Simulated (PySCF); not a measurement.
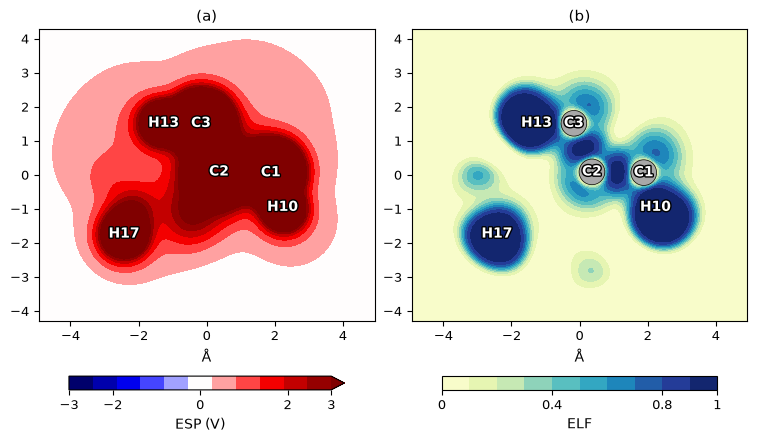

C4H10ClFSi (SMILES CC(C)(F)[SiH2]CCl). (a) electrostatic potential; (b) electron localisation function on the plane of atoms C1, C2 and C3. Grey discs cover the atomic cores in the ELF map.

Geometry: GFN2-xTB.

These are results of PySCF 2.14.0, PBE0/pcSseg-1, SCF density, gas phase, non-relativistic, not measurements.

Input file:

```
{"job": {"kind": "nmr", "xc": "PBE0", "basis": "pcSseg-1"}, "charge": 0, "multiplicity": 1}
C     -1.629506     0.685162    -1.177248
C     -0.608915    -0.163926    -0.435681
C     -1.260806    -0.943741     0.697496
F     -0.118188    -1.113084    -1.356632
Si     0.931603     0.857427     0.124372
C      2.283573    -0.392133     0.623208
Cl     3.734146     0.520156     1.120895
H     -1.988958     1.476574    -0.526141
H     -2.473465     0.076168    -1.497716
H     -1.174932     1.133009    -2.057180
H     -1.641517    -0.253657     1.444746
H     -2.085886    -1.543803     0.316696
H     -0.541097    -1.611369     1.165093
H      0.560956     1.682950     1.276077
H      1.412281     1.657819    -1.000173
H      2.007891    -1.016730     1.469981
H      2.585822    -1.038792    -0.197703
```

Command:

```sh
OMP_NUM_THREADS=1 python probes_run.py task.json out
```

What do the fields say about this system?

Atoms in the plane: C and H. C–C (1.52 Å): the ELF peaks at about 0.95 between the atoms (a covalent bond). C–H (1.09 Å): the ELF climbs to about 1 towards the hydrogen, as it does in any bond to H; an ordinary covalent bond to hydrogen. The potential has no marked negative region in this plane.

The PBE0/pcSseg-1 NMR shielding run behind this (17 atoms in its input) took 26 s (wall time) on one thread of Arm Neoverse V2, with a peak memory of 0.83 GiB. The host was shared, so the time is rough.
